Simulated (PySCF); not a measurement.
C4H3F3O2: excited-state calculation

C4H3F3O2, computed with TDA HF/def2-SVPD, vertical, gas phase, core orbitals frozen in the response (PySCF 2.14.0).

Some settings of this run were made unusual or wrong on purpose. The geometry comes from this level: GFN2-xTB.

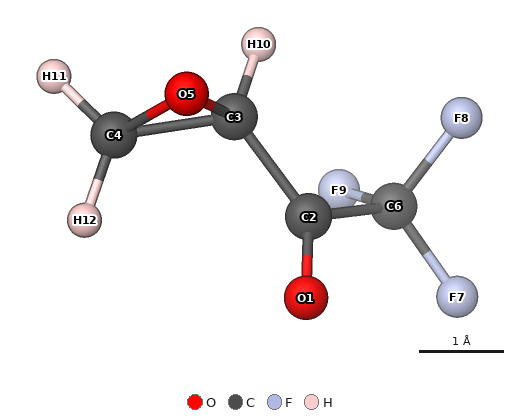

**Figure 1.** The structure (ball-and-stick view, seen at a tilt; atoms are numbered from 1 in the order of the input). Bond lengths as drawn: C–C 1.48 to 1.56 Å, C–F 1.33 to 1.35 Å, C–H 1.08 to 1.09 Å and C–O 1.19 to 1.40 Å.

### Input
```
{"job": {"kind": "uv", "xc": "HF", "basis": "def2-SVPD", "nstates": 1, "ntriplets": 5, "tda": true, "scf": {"diis": false, "max_cycle": 99}}, "charge": 0, "multiplicity": 1}
O     -0.089461    -1.852346    -0.388689
C      0.293154    -0.758968    -0.100487
C     -0.497283     0.323110     0.545815
C     -1.904112     0.509643     0.117819
O     -1.582085    -0.071442     1.329467
C      1.750175    -0.298678    -0.414937
F      2.454616    -1.223651    -1.051526
F      2.408019     0.025015     0.706825
F      1.731843     0.804649    -1.184045
H      0.061979     1.184131     0.900705
H     -2.317145     1.511620     0.151769
H     -2.308501    -0.153769    -0.638744
```

The first line tells a small driver script what to run in PySCF; the rest is the geometry in Å.

Command:
```bash
OMP_NUM_THREADS=1 python <driver script> task.json out
```

### Log
```
final grid: 118176 points
cycle   1  E = -600.3922235071  dE =  2.356e+00  |g| = 1.294e+00  |ddm| = 4.650e+00
cycle   2  E = -600.5713833834  dE = -1.792e-01  |g| = 1.018e+00  |ddm| = 2.866e+00
cycle   3  E = -600.6445897396  dE = -7.321e-02  |g| = 8.097e-01  |ddm| = 2.417e+00
cycle   4  E = -600.6733911393  dE = -2.880e-02  |g| = 7.009e-01  |ddm| = 1.808e+00
cycle   5  E = -600.7006623038  dE = -2.727e-02  |g| = 5.864e-01  |ddm| = 1.592e+00
cycle   6  E = -600.7149650199  dE = -1.430e-02  |g| = 5.082e-01  |ddm| = 1.315e+00
cycle   7  E = -600.7285869242  dE = -1.362e-02  |g| = 4.307e-01  |ddm| = 1.149e+00
cycle   8  E = -600.7365030902  dE = -7.916e-03  |g| = 3.720e-01  |ddm| = 9.664e-01
cycle   9  E = -600.7436295299  dE = -7.126e-03  |g| = 3.167e-01  |ddm| = 8.385e-01
cycle  10  E = -600.7480412612  dE = -4.412e-03  |g| = 2.727e-01  |ddm| = 7.100e-01
[... 49 cycles left out ...]
cycle  60  E = -600.7614280387  dE = -8.224e-10  |g| = 1.120e-04  |ddm| = 2.919e-04
cycle  61  E = -600.7614280393  dE = -6.028e-10  |g| = 9.581e-05  |ddm| = 2.497e-04
cycle  62  E = -600.7614280397  dE = -4.388e-10  |g| = 8.197e-05  |ddm| = 2.137e-04
cycle  63  E = -600.7614280400  dE = -3.220e-10  |g| = 7.013e-05  |ddm| = 1.828e-04
cycle  64  E = -600.7614280402  dE = -2.351e-10  |g| = 6.000e-05  |ddm| = 1.564e-04
cycle  65  E = -600.7614280404  dE = -1.719e-10  |g| = 5.133e-05  |ddm| = 1.338e-04
cycle  66  E = -600.7614280405  dE = -1.266e-10  |g| = 4.391e-05  |ddm| = 1.145e-04
cycle  67  E = -600.7614280406  dE = -9.004e-11  |g| = 3.757e-05  |ddm| = 9.794e-05
cycle  68  E = -600.7614280407  dE = -6.798e-11  |g| = 3.214e-05  |ddm| = 8.379e-05
cycle  69  E = -600.7614280408  dE = -5.048e-11  |g| = 2.750e-05  |ddm| = 7.169e-05
converged SCF energy = -600.7614280408

Static polarisability (au): isotropic 49.984, principal 41.841 50.199 57.911

Singlet excitations
state   eV       nm        f      main configurations
  1   4.9810    248.9   0.00027   H->L 0.55, H-2->L 0.16

Triplet excitations (Tamm-Dancoff, eV): 4.2055 5.0007 7.4909 8.0953 8.8159
```

### Outcome

| quantity | value |
| --- | --- |
| outcome | converged |
| total energy | −600.761428 hartree |
| HOMO | −12.77 eV |
| LUMO | 1.89 eV |
| dipole moment | 3.22 D |
| mean polarisability | 49.98 a.u. |
| lowest singlet excitation | 4.98 eV |
| hardware | 1 CPU thread, shared host |
| wall time | 23 s |
| peak memory | 0.86 GiB |

### Diagnosis

Some settings of this run were drawn to be unusual or wrong. It converged; results that depend on the unusual settings are not reference values.

Hardware: one thread of Arm Neoverse V2. The machine was shared with other jobs.
